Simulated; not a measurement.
Molecular dynamics, with input and output: Al₂SbP (part 1 of 2)

- system: Al₂SbP (R3m, 4 atoms in the cell)
- method: DFT, PBE, plane waves, PAW, no spin polarisation

The structure was built on a prototype by a generator; it need not be a known phase. The geometry comes from this level: r2SCAN. It belongs to a series of runs on one base structure; here: NVT, Nosé–Hoover thermostat at 100 K. Figures and captions count atoms from 1; the log counts them from 0 in places.

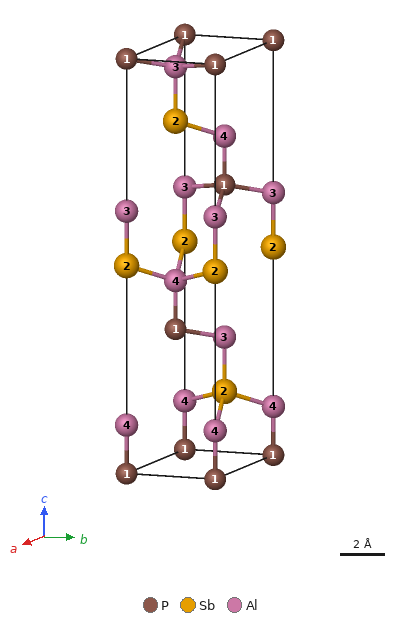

The input geometry (ball-and-stick view of the cell 3 times as large as that of the calculation, set on its symmetry axes, seen at an oblique angle; atoms are numbered from 1 in the order of the input). An atom can appear more than once, as a periodic image. Near neighbours in the periodic cell (some may lie outside the picture): P has 4 Al at 2.37 to 2.47 Å; Sb has 4 Al at 2.59 to 2.66 Å; Al has 3 P at 2.47 Å and 1 Sb at 2.66 Å; Al has 1 P at 2.37 Å and 3 Sb at 2.59 Å.

### Key numbers

| quantity | value |
| --- | --- |
| outcome | finished |
| mean temperature over the second half | 62 K |
| trajectory | 40 steps, 80 fs |
| ensemble | nvt_nose_hoover |
| temperature in the input | 100 K |
| time step | 2.0 fs |
| space group of the start (tolerance 0.01 Å) | R3m (160) |
| electrons treated | 26 |
| potential energy (free energy of the electrons) (last step) | −8316.2770 eV |
| Fermi energy (last step) | 6.622 eV |
| largest force (length of the vector) (last step) | 0.354 eV/Å |
| hardware | 4 threads of Arm Neoverse V1, 112 GiB of memory available, shared host |
| wall time | 34 s (CPU time 2.2 min) |
| peak memory | 0.41 GiB |

### Notes

So short a trajectory is not equilibrated. The temperature stays far from the 100 K of the thermostat over the second half: the run isn't equilibrated.

### The input
```yaml
crystal:
  lattice:
    - [2.0576869738, 1.1880061282, 6.752274694]
    - [-2.0576869738, 1.1880061282, 6.752274694]
    - [0.0, -2.3760122564, 6.752274694]
  atoms:
    - { symbol: P, position: [-0.0003805695, -0.0003805695, -0.0003805695] }
    - { symbol: Sb, position: [0.5011473108, 0.5011473108, 0.5011473108] }
    - { symbol: Al, position: [0.6323879953, 0.6323879953, 0.6323879953] }
    - { symbol: Al, position: [0.1168452634, 0.1168452634, 0.1168452634] }
kpoints:
  mp_grid: { grid: [4, 4, 4] }
hamiltonian:
  xc: pbe
scf:
  occupations: { method: fermi_dirac, width: 0.02 }
md:
  ensemble: nvt_nose_hoover
  temperature: 100
  timestep: 2.0
  n_steps: 40
  initial_velocities: maxwell_boltzmann
  seed: 3656
```

Launched with:
```bash
dft run input.yaml --threads 4 --pin off --max-ram 3686MiB --backend cpu --events-out ev --progress --plain --runs-dir out
```

### What the program printed
```
Warning: md: disabling space-group detection — thermal motion breaks the input geometry's symmetry, so no spatial operation reduces the k-mesh or symmetrises the density; time reversal is kept, so that k and −k are solved as one point where they differ and the mesh holds both, and exact exchange and, on two spinor components, a DFT+U term hold to it where the run has them: on two components no moment then forms, and a state that bears one, which a typed moment (crystal.atoms[].spin; refused beside efield: under a hybrid functional) reaches, can lie lower, under hf by electronvolts; crystal.symmetry.detect: false (a key that needs symmetry detection or time reversal refuses this as the deck is read) with time_reversal: false beside it drops time reversal too
basis.fft_grid_basis auto: the FFT boxes are laid along the combinations [[1, 0, -1], [0, 1, -1], [0, 0, 1]] of the cell's own vectors, 4.115, 4.115 and 7.158 Å long. The dense box has 30×30×48 points. Along the cell's own vectors, as sized, it would have 48×48×48, 2.56 times as many. Of the 6 symmetry operations that the crystal satisfies within crystal.symmetry.tolerance (time reversal apart; of a slab, those that keep its plane) the dense box along the cell's own vectors carries 6, and the one as laid loses 4 of those. basis.fft_grid_basis: typed keeps the cell's own vectors: state it where this run's energies or levels are differenced outside the engine with another run's, or held beside a run that keeps those vectors.
Engine: dft, aarch64-unknown-linux-gnu
Pseudopotentials: kind: paw
Pseudopotential: P, paw, valence charge 5, recommended cutoff 420 eV (normal), P.paw
Pseudopotential: Sb, paw, valence charge 15, recommended cutoff 420 eV (normal), Sb.paw
Pseudopotential: Al, paw, valence charge 3, recommended cutoff 420 eV (normal), Al.paw
Functional definition: PBE
  parameter kappa = 0.804
  parameter beta = 0.06672455060314922
  exchange = pbe_x(kappa = kappa, mu = beta*pi^2/3)
  correlation = pbe_c(beta = beta)
Crystal: 4 atoms, lattice volume = 99.037 Å³
Basis set: ecut = 420 eV, 1919 PW (Γ), FFT grids on a1−a3, a2−a3, a3, exchange–correlation on 60×60×96 points (8 copies of the dense FFT grid, shifted against one another)
Bands: 17, of which v1, the nominal top of the filled ones, is band 13 counted from 1 (12 counted from 0)
Symmetry: 1 space group operations
k-points: 36 of 64 (time reversal used)
Non-local potential: P, projectors of the file, l = 0: 2, l = 1: 2, l = 2: 2
Non-local potential: Sb, projectors of the file, l = 0: 2, l = 1: 2, l = 2: 2, l = 3: 2
Non-local potential: Al, projectors of the file, l = 0: 2, l = 1: 2, l = 2: 1
PAW form: soft (Blöchl's): semilocal exchange-correlation on the pseudo side does not see the compensation charge
PAW one-centre angular grid: P, 110 points (default); XC on 64 Gauss nodes
PAW one-centre angular grid: Sb, 590 points (default); XC on 64 Gauss nodes
PAW one-centre angular grid: Al, 110 points (default); XC on 64 Gauss nodes
Initial density: superposition of atomic densities (neutral atoms: chi_scale 0, normalization atom), corrected by the library's trained network
Initial wavefunctions: pseudopotential atomic-orbital guess
Functional: x = pbe(κ = 0.804, μ = 0.2195149727645171), c = pbe(β = 0.06672455060314922)
SCF iter   1: F=—  HF=-8316.303510 eV  |F-HF|=—  |Δ(HF+E_count)|=         —  Δρ=2.15e-3  dr2=1.67e-2  ethr=1.77e-3  ⟨swp⟩=7.7  Hψ=4026  notcnv=0
preconditioner: auto → Resta (q_TF=auto, 2.183 Å⁻¹)  ε∞=4.7  [insulator: Δε(μ)=0.597 eV  Ē_g=7.790 eV  σ=0.020 eV  W_gap=1.00  n_scr=22 (ndim 8)  ℏωp=14.9 eV  f_vac=0.001  D(μ)=0.00/eV (n_scr^D=0)  ε∞_Penn≈4.7]
SCF iter   2: F=—  HF=-8316.298306 eV  |F-HF|=—  |Δ(HF+E_count)|=   5.20e-3  Δρ=1.02e-3  dr2=3.36e-3  ethr=6.44e-5  ⟨swp⟩=3.9  Hψ=1611  notcnv=0
SCF iter   3: F=—  HF=-8316.297493 eV  |F-HF|=—  |Δ(HF+E_count)|=   8.13e-4  Δρ=4.13e-4  dr2=4.03e-4  ethr=1.29e-5  ⟨swp⟩=2.5  Hψ=1007  notcnv=0
SCF iter   4: F=—  HF=-8316.297438 eV  |F-HF|=—  |Δ(HF+E_count)|=   5.53e-5  Δρ=1.52e-4  dr2=3.41e-5  ethr=1.55e-6  ⟨swp⟩=2.3  Hψ=829  notcnv=0
SCF iter   5: F=—  HF=-8316.297503 eV  |F-HF|=—  |Δ(HF+E_count)|=   6.51e-5  Δρ=3.76e-5  dr2=2.10e-6  ethr=1.31e-7  ⟨swp⟩=2.2  Hψ=874  notcnv=0
SCF iter   6: F=—  HF=-8316.297505 eV  |F-HF|=—  |Δ(HF+E_count)|=   2.24e-6  Δρ=8.96e-6  dr2=9.37e-8  ethr=8.09e-9  ⟨swp⟩=2.1  Hψ=904  notcnv=0
SCF iter   7: F=—  HF=-8316.297505 eV  |F-HF|=—  |Δ(HF+E_count)|=   1.17e-7  Δρ=2.55e-6  dr2=7.24e-9  ethr=3.61e-10  ⟨swp⟩=2.0  Hψ=1084  notcnv=0
SCF iter   8: F=-8316.297505 eV  HF=-8316.297505 eV  |F-HF|=1.42e-10  |Δ(HF+E_count)|=   2.88e-9  Δρ=6.20e-7  dr2=4.91e-10  ethr=1.54e-11  ⟨swp⟩=5.0  Hψ=2168  notcnv=0
SCF 1 converged in 8 iterations: F = -8316.297505 eV  dr2 = 4.91e-10
  greatest PAW one-centre occupation: 0.995 electrons in one spin orbital (limit 2), on the Sb atom at site 1 (counted from 0), in its partial waves of l = 2
md step     0: t =     0.00 fs  T =   100.0 K  F+E_penalty+E_count = -8316.29750548 eV  E_kin = 0.038778 eV  conserved = -8316.25872748 eV  (8 SCF iters)
Initial density: handed on by an earlier stage of this run
Initial wavefunctions: those handed on with the density
iter 1 solved again at ethr=2.72e-7 eV; its pass at ethr=3.10e-3 eV (dr2=7.08e-5 eV) is discarded
SCF iter   1: F=—  HF=-8316.296803 eV  |F-HF|=—  |Δ(HF+E_count)|=         —  Δρ=2.95e-4  dr2=8.66e-5  ethr=2.72e-7  ⟨swp⟩=3.2  Hψ=4545  notcnv=0
preconditioner: auto → Resta (q_TF=auto, 2.183 Å⁻¹)  ε∞=4.7  [insulator: Δε(μ)=0.457 eV  Ē_g=7.785 eV  σ=0.020 eV  W_gap=1.00  n_scr=22 (ndim 8)  ℏωp=14.9 eV  f_vac=0.000  D(μ)=0.00/eV (n_scr^D=0)  ε∞_Penn≈4.7]
SCF iter   2: F=—  HF=-8316.296838 eV  |F-HF|=—  |Δ(HF+E_count)|=   3.45e-5  Δρ=1.64e-4  dr2=2.67e-5  ethr=2.72e-7  ⟨swp⟩=1.3  Hψ=671  notcnv=0
SCF iter   3: F=—  HF=-8316.296835 eV  |F-HF|=—  |Δ(HF+E_count)|=   3.10e-6  Δρ=2.12e-5  dr2=6.02e-7  ethr=1.03e-7  ⟨swp⟩=2.0  Hψ=813  notcnv=0
SCF iter   4: F=—  HF=-8316.296835 eV  |F-HF|=—  |Δ(HF+E_count)|=   3.11e-7  Δρ=6.06e-6  dr2=6.60e-8  ethr=2.31e-9  ⟨swp⟩=2.6  Hψ=1117  notcnv=0
SCF iter   5: F=—  HF=-8316.296835 eV  |F-HF|=—  |Δ(HF+E_count)|=   2.00e-8  Δρ=1.55e-6  dr2=4.11e-9  ethr=2.54e-10  ⟨swp⟩=2.8  Hψ=1036  notcnv=0
SCF iter   6: F=-8316.296835 eV  HF=-8316.296835 eV  |F-HF|=4.91e-11  |Δ(HF+E_count)|=   3.59e-9  Δρ=3.93e-7  dr2=2.62e-10  ethr=1.54e-11  ⟨swp⟩=5.0  Hψ=2162  notcnv=0
SCF 2 converged in 6 iterations: F = -8316.296835 eV  dr2 = 2.62e-10
md step     1: t =     2.00 fs  T =    98.3 K  F+E_penalty+E_count = -8316.29683505 eV  E_kin = 0.038110 eV  conserved = -8316.25872503 eV  (6 SCF iters)
[... from here on the SCF iterations and repeated set-up lines of each step are left out, up to the last step ...]
SCF 3 converged in 5 iterations: F = -8316.295389 eV  dr2 = 3.82e-9
md step     2: t =     4.00 fs  T =    94.6 K  F+E_penalty+E_count = -8316.29538884 eV  E_kin = 0.036670 eV  conserved = -8316.25871967 eV  (5 SCF iters)
SCF 4 converged in 5 iterations: F = -8316.293251 eV  dr2 = 3.93e-9
md step     3: t =     6.00 fs  T =    89.1 K  F+E_penalty+E_count = -8316.29325087 eV  E_kin = 0.034542 eV  conserved = -8316.25871178 eV  (5 SCF iters)
SCF 5 converged in 5 iterations: F = -8316.290545 eV  dr2 = 3.47e-9
md step     4: t =     8.00 fs  T =    82.1 K  F+E_penalty+E_count = -8316.29054535 eV  E_kin = 0.031851 eV  conserved = -8316.25870191 eV  (5 SCF iters)
SCF 6 converged in 2 iterations: F = -8316.287428 eV  dr2 = 3.05e-9
md step     5: t =    10.00 fs  T =    74.2 K  F+E_penalty+E_count = -8316.28742809 eV  E_kin = 0.028754 eV  conserved = -8316.25869071 eV  (2 SCF iters)
SCF 7 converged in 3 iterations: F = -8316.284076 eV  dr2 = 1.39e-10
md step     6: t =    12.00 fs  T =    65.6 K  F+E_penalty+E_count = -8316.28407610 eV  E_kin = 0.025428 eV  conserved = -8316.25867890 eV  (3 SCF iters)
SCF 8 converged in 2 iterations: F = -8316.280676 eV  dr2 = 2.12e-9
md step     7: t =    14.00 fs  T =    56.9 K  F+E_penalty+E_count = -8316.28067614 eV  E_kin = 0.022058 eV  conserved = -8316.25866723 eV  (2 SCF iters)
SCF 9 converged in 3 iterations: F = -8316.277413 eV  dr2 = 1.32e-10
md step     8: t =    16.00 fs  T =    48.6 K  F+E_penalty+E_count = -8316.27741286 eV  E_kin = 0.018828 eV  conserved = -8316.25865641 eV  (3 SCF iters)
SCF 10 converged in 2 iterations: F = -8316.274458 eV  dr2 = 1.11e-9
md step     9: t =    18.00 fs  T =    41.0 K  F+E_penalty+E_count = -8316.27445758 eV  E_kin = 0.015909 eV  conserved = -8316.25864709 eV  (2 SCF iters)
SCF 11 converged in 5 iterations: F = -8316.271958 eV  dr2 = 1.24e-9
md step    10: t =    20.00 fs  T =    34.7 K  F+E_penalty+E_count = -8316.27195807 eV  E_kin = 0.013446 eV  conserved = -8316.25863980 eV  (5 SCF iters)
SCF 12 converged in 2 iterations: F = -8316.270030 eV  dr2 = 1.05e-9
md step    11: t =    22.00 fs  T =    29.8 K  F+E_penalty+E_count = -8316.27003019 eV  E_kin = 0.011555 eV  conserved = -8316.25863493 eV  (2 SCF iters)
SCF 13 converged in 3 iterations: F = -8316.268752 eV  dr2 = 1.21e-10
md step    12: t =    24.00 fs  T =    26.6 K  F+E_penalty+E_count = -8316.26875172 eV  E_kin = 0.010313 eV  conserved = -8316.25863271 eV  (3 SCF iters)
SCF 14 converged in 2 iterations: F = -8316.268159 eV  dr2 = 1.02e-9
md step    13: t =    26.00 fs  T =    25.2 K  F+E_penalty+E_count = -8316.26815879 eV  E_kin = 0.009757 eV  conserved = -8316.25863318 eV  (2 SCF iters)
SCF 15 converged in 2 iterations: F = -8316.268245 eV  dr2 = 3.79e-9
md step    14: t =    28.00 fs  T =    25.5 K  F+E_penalty+E_count = -8316.26824486 eV  E_kin = 0.009882 eV  conserved = -8316.25863621 eV  (2 SCF iters)
SCF 16 converged in 3 iterations: F = -8316.268963 eV  dr2 = 2.28e-10
md step    15: t =    30.00 fs  T =    27.5 K  F+E_penalty+E_count = -8316.26896254 eV  E_kin = 0.010646 eV  conserved = -8316.25864156 eV  (3 SCF iters)
SCF 17 converged in 2 iterations: F = -8316.270228 eV  dr2 = 9.58e-10
md step    16: t =    32.00 fs  T =    30.9 K  F+E_penalty+E_count = -8316.27022780 eV  E_kin = 0.011967 eV  conserved = -8316.25864879 eV  (2 SCF iters)
SCF 18 converged in 3 iterations: F = -8316.271926 eV  dr2 = 1.11e-10
md step    17: t =    34.00 fs  T =    35.4 K  F+E_penalty+E_count = -8316.27192640 eV  E_kin = 0.013736 eV  conserved = -8316.25865738 eV  (3 SCF iters)
SCF 19 converged in 2 iterations: F = -8316.273922 eV  dr2 = 3.29e-10
md step    18: t =    36.00 fs  T =    40.8 K  F+E_penalty+E_count = -8316.27392203 eV  E_kin = 0.015822 eV  conserved = -8316.25866671 eV  (2 SCF iters)
SCF 20 converged in 2 iterations: F = -8316.276066 eV  dr2 = 1.36e-9
md step    19: t =    38.00 fs  T =    46.6 K  F+E_penalty+E_count = -8316.27606566 eV  E_kin = 0.018079 eV  conserved = -8316.25867611 eV  (2 SCF iters)
SCF 21 converged in 5 iterations: F = -8316.278205 eV  dr2 = 1.94e-9
md step    20: t =    40.00 fs  T =    52.5 K  F+E_penalty+E_count = -8316.27820547 eV  E_kin = 0.020359 eV  conserved = -8316.25868501 eV  (5 SCF iters)
SCF 22 converged in 3 iterations: F = -8316.280197 eV  dr2 = 2.41e-10
md step    21: t =    42.00 fs  T =    58.1 K  F+E_penalty+E_count = -8316.28019674 eV  E_kin = 0.022517 eV  conserved = -8316.25869283 eV  (3 SCF iters)
SCF 23 converged in 2 iterations: F = -8316.281911 eV  dr2 = 3.53e-9
md step    22: t =    44.00 fs  T =    63.0 K  F+E_penalty+E_count = -8316.28191109 eV  E_kin = 0.024427 eV  conserved = -8316.25869904 eV  (2 SCF iters)
SCF 24 converged in 3 iterations: F = -8316.283245 eV  dr2 = 2.83e-10
md step    23: t =    46.00 fs  T =    67.0 K  F+E_penalty+E_count = -8316.28324455 eV  E_kin = 0.025982 eV  conserved = -8316.25870326 eV  (3 SCF iters)
SCF 25 converged in 2 iterations: F = -8316.284124 eV  dr2 = 9.85e-10
md step    24: t =    48.00 fs  T =    69.9 K  F+E_penalty+E_count = -8316.28412388 eV  E_kin = 0.027105 eV  conserved = -8316.25870524 eV  (2 SCF iters)
SCF 26 converged in 3 iterations: F = -8316.284511 eV  dr2 = 1.64e-10
md step    25: t =    50.00 fs  T =    71.6 K  F+E_penalty+E_count = -8316.28451085 eV  E_kin = 0.027757 eV  conserved = -8316.25870483 eV  (3 SCF iters)
SCF 27 converged in 2 iterations: F = -8316.284404 eV  dr2 = 6.40e-10
md step    26: t =    52.00 fs  T =    72.0 K  F+E_penalty+E_count = -8316.28440423 eV  E_kin = 0.027929 eV  conserved = -8316.25870213 eV  (2 SCF iters)
SCF 28 converged in 3 iterations: F = -8316.283839 eV  dr2 = 1.56e-10
md step    27: t =    54.00 fs  T =    71.3 K  F+E_penalty+E_count = -8316.28383926 eV  E_kin = 0.027654 eV  conserved = -8316.25869736 eV  (3 SCF iters)
SCF 29 converged in 2 iterations: F = -8316.282885 eV  dr2 = 4.07e-10
md step    28: t =    56.00 fs  T =    69.6 K  F+E_penalty+E_count = -8316.28288456 eV  E_kin = 0.026995 eV  conserved = -8316.25869084 eV  (2 SCF iters)
SCF 30 converged in 2 iterations: F = -8316.281637 eV  dr2 = 1.37e-9
md step    29: t =    58.00 fs  T =    67.2 K  F+E_penalty+E_count = -8316.28163670 eV  E_kin = 0.026045 eV  conserved = -8316.25868309 eV  (2 SCF iters)
SCF 31 converged in 5 iterations: F = -8316.280213 eV  dr2 = 2.96e-9
md step    30: t =    60.00 fs  T =    64.3 K  F+E_penalty+E_count = -8316.28021256 eV  E_kin = 0.024917 eV  conserved = -8316.25867472 eV  (5 SCF iters)
SCF 32 converged in 3 iterations: F = -8316.278740 eV  dr2 = 7.14e-10
md step    31: t =    62.00 fs  T =    61.2 K  F+E_penalty+E_count = -8316.27873993 eV  E_kin = 0.023738 eV  conserved = -8316.25866638 eV  (3 SCF iters)
SCF 33 converged in 2 iterations: F = -8316.277347 eV  dr2 = 3.82e-9
md step    32: t =    64.00 fs  T =    58.4 K  F+E_penalty+E_count = -8316.27734693 eV  E_kin = 0.022634 eV  conserved = -8316.25865873 eV  (2 SCF iters)
SCF 34 converged in 3 iterations: F = -8316.276151 eV  dr2 = 3.42e-10
md step    33: t =    66.00 fs  T =    56.0 K  F+E_penalty+E_count = -8316.27615107 eV  E_kin = 0.021724 eV  conserved = -8316.25865247 eV  (3 SCF iters)
SCF 35 converged in 2 iterations: F = -8316.275249 eV  dr2 = 1.40e-9
md step    34: t =    68.00 fs  T =    54.4 K  F+E_penalty+E_count = -8316.27524866 eV  E_kin = 0.021107 eV  conserved = -8316.25864816 eV  (2 SCF iters)
SCF 36 converged in 3 iterations: F = -8316.274706 eV  dr2 = 1.12e-10
md step    35: t =    70.00 fs  T =    53.8 K  F+E_penalty+E_count = -8316.27470586 eV  E_kin = 0.020852 eV  conserved = -8316.25864621 eV  (3 SCF iters)
SCF 37 converged in 2 iterations: F = -8316.274552 eV  dr2 = 3.25e-10
md step    36: t =    72.00 fs  T =    54.1 K  F+E_penalty+E_count = -8316.27455190 eV  E_kin = 0.020993 eV  conserved = -8316.25864683 eV  (2 SCF iters)
SCF 38 converged in 2 iterations: F = -8316.274776 eV  dr2 = 1.23e-9
md step    37: t =    74.00 fs  T =    55.5 K  F+E_penalty+E_count = -8316.27477557 eV  E_kin = 0.021526 eV  conserved = -8316.25864997 eV  (2 SCF iters)
SCF 39 converged in 2 iterations: F = -8316.275325 eV  dr2 = 2.13e-9
md step    38: t =    76.00 fs  T =    57.8 K  F+E_penalty+E_count = -8316.27532540 eV  E_kin = 0.022404 eV  conserved = -8316.25865533 eV  (2 SCF iters)
SCF 40 converged in 2 iterations: F = -8316.276113 eV  dr2 = 2.11e-9
md step    39: t =    78.00 fs  T =    60.7 K  F+E_penalty+E_count = -8316.27611346 eV  E_kin = 0.023546 eV  conserved = -8316.25866238 eV  (2 SCF iters)
iter 1 solved again at ethr=2.09e-7 eV; its pass at ethr=3.10e-3 eV (dr2=5.43e-5 eV) is discarded
SCF iter   1: F=—  HF=-8316.276997 eV  |F-HF|=—  |Δ(HF+E_count)|=         —  Δρ=2.46e-4  dr2=9.01e-5  ethr=2.09e-7  ⟨swp⟩=3.2  Hψ=4541  notcnv=0
preconditioner: auto → Resta (q_TF=auto, 2.183 Å⁻¹)  ε∞=4.7  [insulator: Δε(μ)=0.310 eV  Ē_g=7.758 eV  σ=0.020 eV  W_gap=1.00  n_scr=22 (ndim 8)  ℏωp=14.9 eV  f_vac=0.000  D(μ)=0.00/eV (n_scr^D=0)  ε∞_Penn≈4.7]
SCF iter   2: F=—  HF=-8316.277025 eV  |F-HF|=—  |Δ(HF+E_count)|=   2.73e-5  Δρ=1.26e-4  dr2=1.53e-5  ethr=2.09e-7  ⟨swp⟩=2.0  Hψ=764  notcnv=0
SCF iter   3: F=—  HF=-8316.277024 eV  |F-HF|=—  |Δ(HF+E_count)|=   1.25e-6  Δρ=3.23e-5  dr2=9.07e-7  ethr=5.88e-8  ⟨swp⟩=2.1  Hψ=800  notcnv=0
SCF iter   4: F=—  HF=-8316.277023 eV  |F-HF|=—  |Δ(HF+E_count)|=   6.32e-7  Δρ=4.79e-6  dr2=3.63e-8  ethr=3.49e-9  ⟨swp⟩=2.3  Hψ=878  notcnv=0
SCF iter   5: F=-8316.277023 eV  HF=-8316.277023 eV  |F-HF|=2.12e-9  |Δ(HF+E_count)|=   1.83e-8  Δρ=1.46e-6  dr2=3.48e-9  ethr=1.54e-11  ⟨swp⟩=5.9  Hψ=2529  notcnv=0
SCF 41 converged in 5 iterations: F = -8316.277023 eV  dr2 = 3.48e-9
md step    40: t =    80.00 fs  T =    64.1 K  F+E_penalty+E_count = -8316.27702290 eV  E_kin = 0.024840 eV  conserved = -8316.25867050 eV  (5 SCF iters)
```

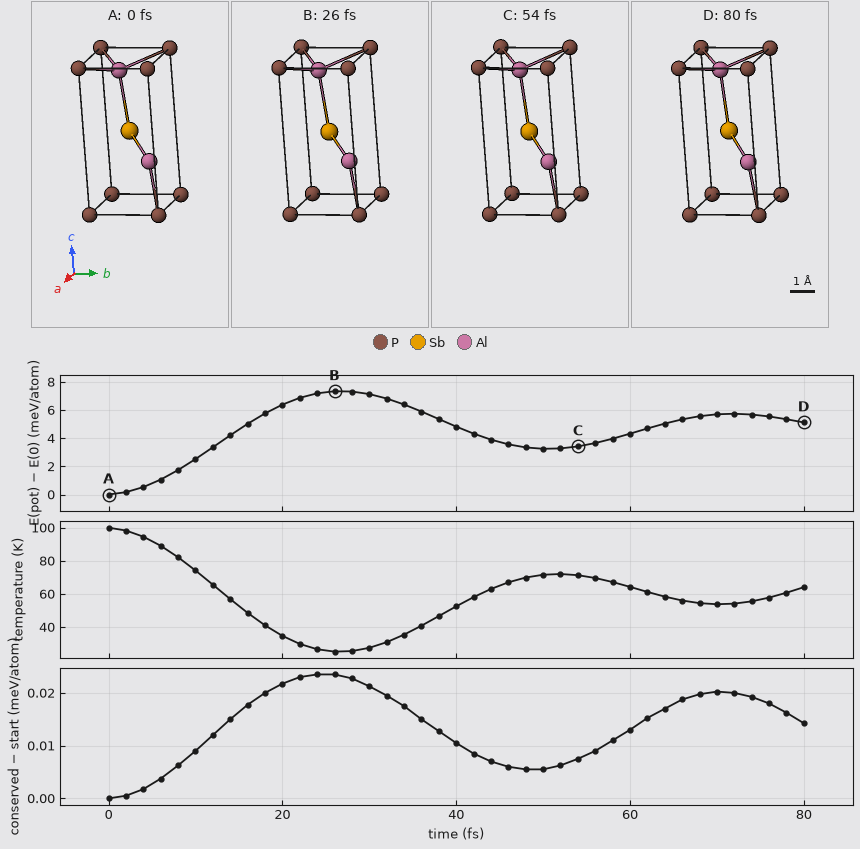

Frames of the molecular dynamics (ball-and-stick, reduced simulation cell, seen slightly off an axis) above the curves, on which the letters mark them. The trajectory kept here has 41 frames over 80 fs. The temperature starts at 100 K, ranges from 25 to 100 K and averages 62 K over the second half. The potential energy ends 5.1 meV/atom above its first value. The conserved quantity stays within 0.024 meV/atom. With the common drift removed, the root-mean-square displacement is 0.08 Å.

```
SCF converged after 5 iterations
Free energy (F): -8316.277023 eV
Harris-Foulkes:  -8316.277023 eV  (|F-HF|=2.12e-9)
Internal energy: -8316.277018 eV  (E = F + TS)
E sigma→0 (E₀):  -8316.277020 eV
Entropy (-TS):   -0.000005 eV (-0.001 meV/atom)
Fermi energy:    6.621852 eV
--- Per-component energies (eV) ---
  E_band       = -197.684776
  E_kinetic    = 323.040200
  E_local      = -2223.262717  (includes V_loc(G=0)·N_el)
  E_nonlocal   = 418.515925
  E_hartree    = 1005.765006
  E_xc         = -278.638881
  E_vxc        = -213.983460  (∫ρ·V_xc dr)
  E_paw        = -6081.760069  (= ΣΔE_a)
  E_vpaw       = -513.523959  (= ΣTr[D̂ρ^β])
  E_aug_tail   = -0.000003  (compensation charges beyond the density's cutoff)
  E_ewald      = -1479.936480
  E_smearing   = -0.000005  (= −TS)
  E_closure    = 0.000000  (closes the sum)
  Σ components = -8316.277023   (vs F -8316.277023, Δ=0.00e0)
```
